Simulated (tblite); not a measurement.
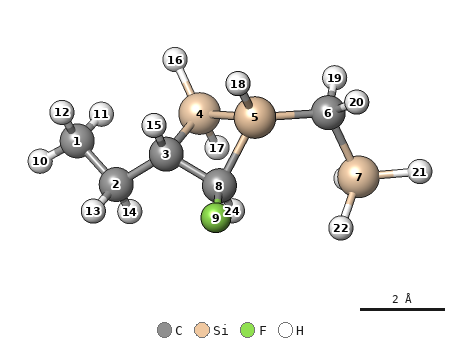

C₅H₁₅FSi₃, before the relaxation. A ball-and-stick model, seen face on.

The calculation used tblite 0.8.0, GFN2-xTB geometry optimisation, gas phase.

```xyz
24

C    -3.3434    0.2383   -0.5186
C    -2.3650   -0.8631   -0.2249
C    -1.1462   -0.2272    0.4035
Si   -0.4490    1.0049   -0.8321
Si    0.9815    0.6132    0.8331
C     2.6969    0.8636    0.2601
Si    3.3936   -0.4846   -0.8061
C     0.1447   -0.9701    0.3793
F     0.1425   -1.9415    1.3946
H    -4.2496   -0.1670   -1.0503
H    -2.8167    1.0066   -1.1046
H    -3.6662    0.7452    0.4401
H    -2.8556   -1.6389    0.4174
H    -2.0846   -1.3307   -1.2107
H    -1.3948    0.2818    1.3799
H    -1.0720    2.3108   -0.8392
H    -0.0924    0.4232   -2.1181
H     0.6358    1.1894    2.1183
H     2.7945    1.8180   -0.2954
H     3.4265    0.9660    1.1310
H     4.8592   -0.3415   -0.7751
H     3.0315   -1.8211   -0.3477
H     3.0075   -0.2624   -2.2000
H     0.4097   -1.3931   -0.5933
```

Where does the relaxation end?

F9 moves most after the best rigid fit: 1.44 Å. By element the largest moves are F 1.44 Å, H 1.15 Å, C 0.86 Å, Si 0.79 Å. Some distances before and after: C3–Si5 2.328 → 2.712 Å, Si4–Si5 2.230 → 2.329 Å, Si5–C8 1.847 → 1.946 Å, Si5–C6 1.826 → 1.906 Å. Bond angles that change, for instance: C3–C8–Si5 87.8° → 101.5°, Si4–Si5–C6 110.1° → 122.2°, H16–Si4–H17 117.5° → 106.2°. Among other motions, torsion angles change about C3–C8 by about 35°, C3–Si4 by about 30°, C6–Si7 by about 30°. After 160 geometry steps the energy has fallen by 1.970 eV.

Step by step:

```json
{"step": "0", "E − E(0), eV": "0.0000"}
{"step": "1", "E − E(0), eV": "-0.4830"}
{"step": "2", "E − E(0), eV": "-0.7480"}
{"step": "3", "E − E(0), eV": "-0.9107"}
{"step": "4", "E − E(0), eV": "-1.0342"}
{"step": "5", "E − E(0), eV": "-1.1075"}
{"step": "6", "E − E(0), eV": "-1.1864"}
{"step": "7", "E − E(0), eV": "-1.2596"}
{"step": "8", "E − E(0), eV": "-1.3333"}
{"step": "9", "E − E(0), eV": "-1.3960"}
{"step": "10", "E − E(0), eV": "-1.4411"}
{"step": "18", "E − E(0), eV": "-1.6618"}
{"step": "26", "E − E(0), eV": "-1.7780"}
{"step": "34", "E − E(0), eV": "-1.8448"}
{"step": "42", "E − E(0), eV": "-1.8718"}
{"step": "49", "E − E(0), eV": "-1.8866"}
{"step": "57", "E − E(0), eV": "-1.9021"}
{"step": "65", "E − E(0), eV": "-1.9189"}
{"step": "73", "E − E(0), eV": "-1.9267"}
{"step": "81", "E − E(0), eV": "-1.9352"}
{"step": "89", "E − E(0), eV": "-1.9454"}
{"step": "97", "E − E(0), eV": "-1.9530"}
{"step": "105", "E − E(0), eV": "-1.9567"}
{"step": "113", "E − E(0), eV": "-1.9604"}
{"step": "121", "E − E(0), eV": "-1.9625"}
{"step": "128", "E − E(0), eV": "-1.9648"}
{"step": "136", "E − E(0), eV": "-1.9668"}
{"step": "144", "E − E(0), eV": "-1.9683"}
{"step": "152", "E − E(0), eV": "-1.9692"}
{"step": "160", "E − E(0), eV": "-1.9698"}
```

The structure at the end:

```xyz
24

C    -3.2647   -0.3000   -1.0214
C    -1.9863   -0.9047   -0.4571
C    -1.2418    0.0804    0.4352
Si   -0.4962    1.6582   -0.3950
Si    1.2570    0.9828    0.9819
C     2.9712    0.5170    0.2899
Si    3.0039   -0.6524   -1.2099
C     0.0191   -0.5149    1.0926
F    -0.2469   -0.9667    2.3809
H    -3.7670   -1.0050   -1.6805
H    -3.0382    0.6022   -1.5869
H    -3.9479   -0.0352   -0.2172
H    -2.2351   -1.8046    0.1136
H    -1.3321   -1.2061   -1.2806
H    -1.9131    0.3772    1.2478
H    -1.3201    2.8547   -0.1798
H    -0.3746    1.5006   -1.8510
H     1.4344    1.5802    2.3167
H     3.4803    1.4432    0.0229
H     3.5644    0.0714    1.0893
H     4.3720   -0.7265   -1.7313
H     2.5793   -1.9969   -0.8166
H     2.1097   -0.1333   -2.2488
H     0.3611   -1.4019    0.5466
```

After the run, drawn alike:

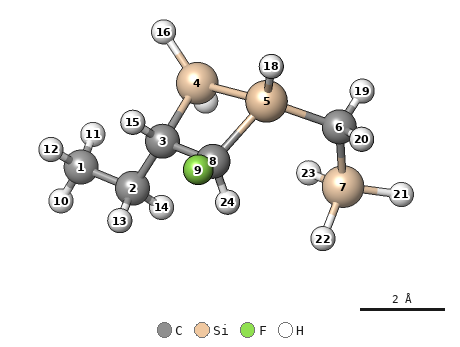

Cost: the GFN2-xTB geometry optimisation behind this (24 atoms in its input) took 3.6 s (wall time) on one thread of Arm Neoverse N1, with a peak memory of 0.18 GiB. The host was shared, so the time is rough.
